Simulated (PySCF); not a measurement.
# doublet SnO−: levels of theory compared

Aim: a comparison of 6 runs (U-revPBE/def2-TZVPPD, U-wB97M-V/def2-TZVPPD, UB3LYP/def2-TZVPPD, UCAM-B3LYP/def2-TZVPPD, UPBE0/def2-TZVPPD, UTPSS/def2-TZVPPD) of doublet SnO−. Input form: a Python script.

Program for the calculation: PySCF 2.14.0.

2 further runs of the same task are left out: 2 set aside as unsound or not needed. Runs told in other sessions of the task aren't counted.

## Step 1: The structure to begin with

SnO−: 2 atoms, total charge -1, spin state doublet. As SMILES of the parent species, `[O]=[Sn]`. The shape comes from GFN2-xTB, which is rough for such elements, and wasn't checked as a minimum. That shape belongs to the parent species and isn't relaxed for this state.

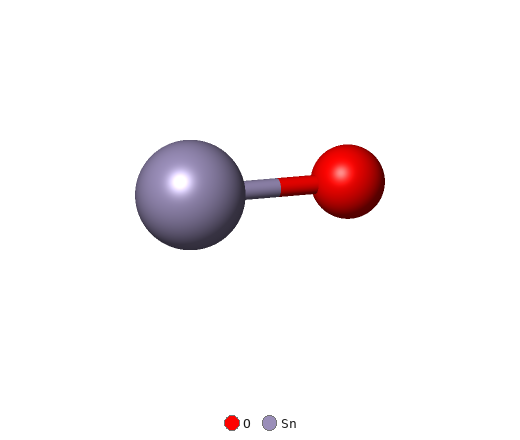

The structure, seen from a chosen angle (oxygen red, tin purple).

## Step 2: The energy at U-revPBE/def2-TZVPPD (core potential) (run 1)

Contents of run.py:

```python
from pyscf import gto, dft

molecule = gto.M(
    atom='''
O    0.000000   0.000000   0.000000
Sn   0.000000   0.000000   1.803580
''',
    spin=1,
    charge=-1,
    max_memory=1860,
    ecp={'Sn': 'def2-svp'},
    verbose=3,
    basis='def2-tzvppd',
)

calc0 = dft.UKS(molecule, xc='revpbe')
calc0.grids.level = 5
calc0.conv_tol = 1e-10
calc0.kernel()
if not calc0.converged:
    calc0 = calc0.newton().run(calc0.mo_coeff, calc0.mo_occ)

e_final = calc0.e_tot
print(f'total energy: {e_final:.8f} hartree')
```

Started as:

```sh
$ OMP_NUM_THREADS=1 python run.py
```

Output:

```text
converged SCF energy = -289.600491712316  <S^2> = 0.75310617  2S+1 = 2.0031038
total energy: -289.60049171 hartree
```

Run time: 5.1 s. Hardware: 1 thread of AMD EPYC 9R45 (Zen 5), shared host; peak memory 0.46 GiB.

## Step 3: A single-point energy at U-wB97M-V/def2-TZVPPD (core potential) (run 2)

Contents of input.py:

```python
from pyscf import gto, dft

mol = gto.Mole()
mol.atom = '''
O    0.000000   0.000000   0.000000
Sn   0.000000   0.000000   1.803580
'''
mol.ecp = {'Sn': 'def2-svp'}
mol.verbose = 3
mol.charge = -1
mol.spin = 1
mol.basis = 'def2-tzvppd'
mol.max_memory = 1860
mol.build()

mf = dft.UKS(mol)
mf.xc = 'wb97m-v'
mf.conv_tol = 1e-10
mf.grids.level = 5
mf.nlcgrids.level = 1
mf.kernel()
if not mf.converged:
    mf = mf.newton().run(mf.mo_coeff, mf.mo_occ)

etot = mf.e_tot
print('E = %.10f Eh' % etot)
```

Started as:

```sh
$ OMP_NUM_THREADS=1 python input.py
```

Output:

```text
converged SCF energy = -289.500905960487  <S^2> = 0.75435668  2S+1 = 2.0043519
E = -289.5009059605 Eh
```

Run time: 25 s. Hardware: 1 thread of AMD EPYC 9R45 (Zen 5), shared host; peak memory 0.52 GiB.

Runs 3 to 5 aren't shown in full; the table further down has their settings and results.

## Step 4: The energy at UTPSS/def2-TZVPPD (core potential) (run 6)

Contents of run.py:

```python
from pyscf import gto, dft

molecule = gto.M(
    atom='O 0.000000 0.000000 0.000000; Sn 0.000000 0.000000 1.803580',
    max_memory=1860,
    basis='def2-tzvppd',
    ecp={'Sn': 'def2-svp'},
    verbose=4,
    charge=-1,
    spin=1,
)

myscf = dft.UKS(molecule)
myscf.xc = 'tpss'
myscf.grids.level = 5
myscf.conv_tol = 1e-10
myscf.kernel()
if not myscf.converged:
    myscf = myscf.newton().run(myscf.mo_coeff, myscf.mo_occ)

etot = myscf.e_tot
print('E = %.10f Eh' % etot)
```

Started as:

```sh
$ OMP_NUM_THREADS=1 python run.py
```

Output:

```text
PySCF version 2.14.0

[... 50 lines left out ...]
[... the frontier-level lines of each cycle are left out ...]
[... 3 lines left out ...]
[... 58 lines left out ...]
converged SCF energy = -289.493194007862  <S^2> = 0.75338511  2S+1 = 2.0033823
E = -289.4931940079 Eh
```

It took 9.6 s on 1 thread of AMD EPYC 9R45 (Zen 5), shared host; peak memory 0.52 GiB.

## Step 5: All runs side by side

| run | level | nlc grid | energy (Eh) | HOMO energy (eV) | LUMO energy (eV) | ⟨S²⟩ | wall time |
| --- | --- | --- | --- | --- | --- | --- | --- |
| 1 | U-revPBE/def2-TZVPPD (core potential) | – | -289.600492 | 2.15 | 2.36 | 0.753 | 5.1 s |
| 2 | U-wB97M-V/def2-TZVPPD (core potential) | 1 | -289.500906 | -0.28 | 4.60 | 0.754 | 25 s |
| 3 | UB3LYP/def2-TZVPPD (core potential) | – | -289.646535 | 1.54 | 2.79 | 0.753 | 6.3 s |
| 4 | UCAM-B3LYP/def2-TZVPPD (core potential) | – | -289.531112 | 0.37 | 3.88 | 0.755 | 14 s |
| 5 | UPBE0/def2-TZVPPD (core potential) | – | -289.492431 | 1.32 | 2.94 | 0.755 | 6 s |
| 6 | UTPSS/def2-TZVPPD (core potential) | – | -289.493194 | 2.06 | 2.38 | 0.753 | 9.6 s |

## Step 6: Summary of results

```
                                 quantity          value
                      run 6: total energy  -289.49319 Eh
run 6: HOMO energy (highest over α and β)        2.06 eV
 run 6: LUMO energy (lowest over α and β)        2.38 eV
                              run 6: ⟨S²⟩          0.753
```

What this shows: Totals of different functionals can't be ranked against each other. In runs 1, 3, 4, 5, 6 the HOMO lies above zero, from self-interaction, a short basis or an electron that isn't bound. All runs together took 66 s, the longest 25 s.
